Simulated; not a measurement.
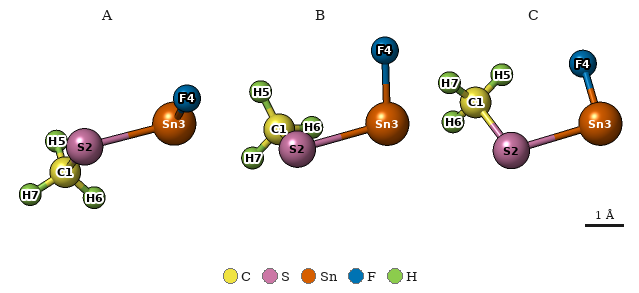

3 geometries from a converged minimum-energy path of CH₃FSSn, shuffled. Style: ball-and-stick. Shown from a free direction.

Level of theory: RKS PBE/def2-SVP. Set-up: 7 movable images; climbing image; force threshold 0.03 eV/Å; iteration limit 43; starting path through a guess of the saddle point.

Question: Which of them lies highest in energy?

Answer: B. In order along the path, whose images run from 0 to 8: C (image 0, 0.0 kJ/mol), B (image 3, +49.5 kJ/mol), A (image 6, +17.2 kJ/mol). The motion is a rotation about the S2–Sn3 bond by about 180°. No bond forms or breaks between the ends. Bond angles that change up to the highest image, for instance: C1–S2–Sn3 102.5° → 90.4°, S2–Sn3–F4 95.1° → 100.8°.

The run took 6.4 min on 1 thread of Intel(R) Xeon(R) Platinum 8259CL CPU @ 2.50GHz (Skylake/Cascade Lake) (shared host), peak memory 0.15 GiB.
